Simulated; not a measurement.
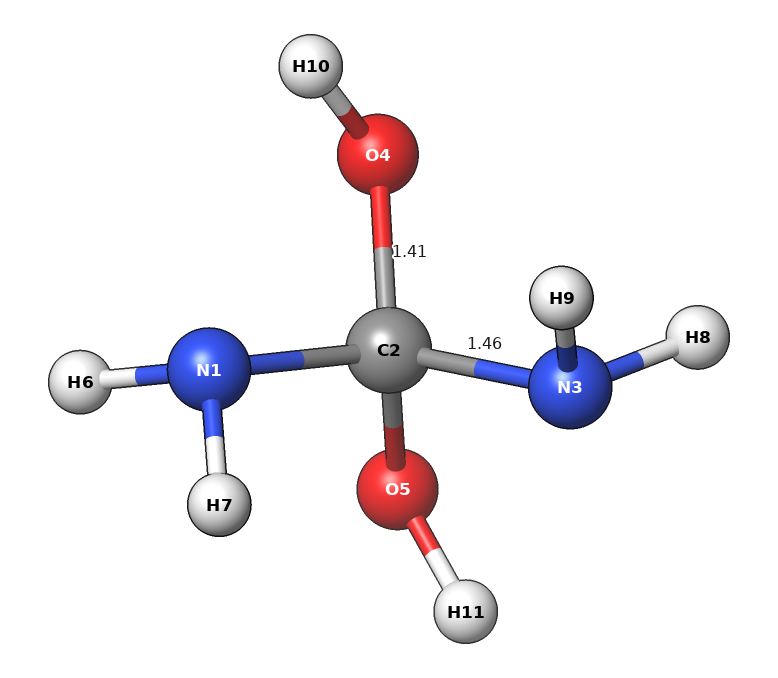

The numbers beside the sticks are distances in Å. Sticks don't show bond order. Computed geometry: PBE-D4/def2-SVP optimisation. No frequency run is at hand to confirm it as a minimum.

**Which of the marked bonds are single, double, triple or aromatic?**

C2–N3 single; C2–O4 single.

**Give the structure as SMILES.**

NC(N)(O)O

Timing: the run behind this (11 atoms in its input) took 9.5 s of wall time on 4 threads of Arm Neoverse V2. The host was shared, so the time is rough. The program was a development build.
